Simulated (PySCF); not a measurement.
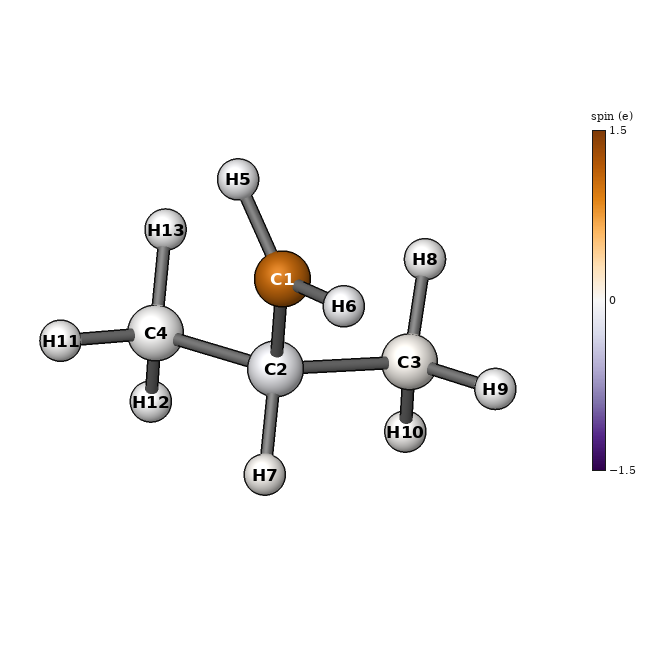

Atoms are coloured by their Mulliken spin populations. The species is neutral and a spin doublet. The computed structure is the end point of a GFN2-xTB optimisation. No frequency run is at hand to confirm it as a minimum. Level of theory: UKS B3LYP, pcH-1 on C H, non-relativistic (PySCF 2.14.0).

> Which atom carries the largest spin population?

C1 (1.08 e).

> Which atom has the lowest spin population?

C2 (−0.08 e); a negative value comes from spin polarisation.

Give the Mulliken spin populations atom by atom.

| atom | value (e) |
| --- | --- |
| C1 | 1.08 |
| C2 | −0.08 |
| C3 | 0.04 |
| C4 | 0.01 |
| H5 | −0.05 |
| H6 | −0.05 |
| H7 | 0.02 |
| H8 | 0.00 |
| H9 | 0.00 |
| H10 | 0.01 |
| H11 | 0.00 |
| H12 | 0.00 |
| H13 | 0.00 |

Mulliken values depend strongly on the basis set.

Time and hardware: the PySCF run behind this (13 atoms in its input) took 22 s on one thread of Arm Neoverse V1, with a peak memory of 0.67 GiB. The host was shared, so the time is rough.
